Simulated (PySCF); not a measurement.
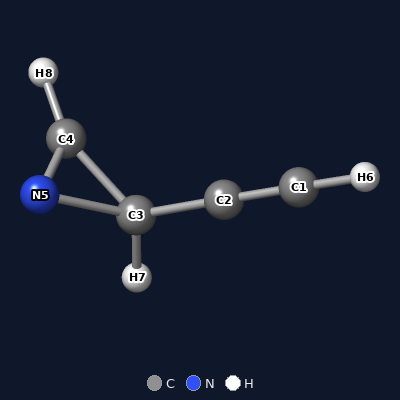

Geometry used (C₄H₃N, SMILES C#C[C@@H]1C=N1).

GIAO shifts, PBE0/pcSseg-1 (IEF-PCM methanol) with PySCF, at a PBE0-D3(BJ)/def2-SVP geometry (no frequency check), against NH₃ for ¹⁵N and TMS for ¹H computed at the same level (¹⁵N: a single molecule, while the usual scales start at liquid NH₃ or nitromethane; multiply bonded nitrogen can come out tens of ppm too deshielded). fully decoupled, line heights follow the number of nuclei, widths are arbitrary (no quadrupolar broadening); values of one conformer, averaged over methyl-type rotors and exact or near symmetry.

How many ¹⁵N lines appear, and where?

Answer. 1 signal.


```tsv
δ (ppm)	nuclei	atoms
335.4	1	N5
```

How many ¹H lines appear, and where?

Answer. 3 signals.


| δ (ppm) | nuclei | atoms |
| --- | --- | --- |
| 10.36 | 1 | H8 |
| 2.32 | 1 | H7 |
| 2.15 | 1 | H6 |

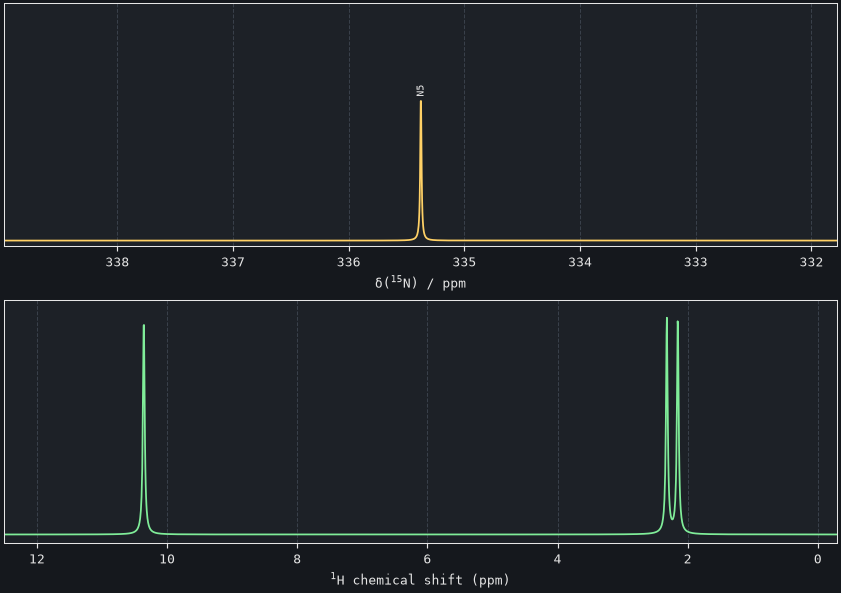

Time and hardware: the PBE0/pcSseg-1 NMR shielding run behind this (8 atoms in its input) needed 12 s on one thread of Intel Xeon at 2.5 GHz, with a peak memory of 0.51 GiB. The host was shared with other jobs.
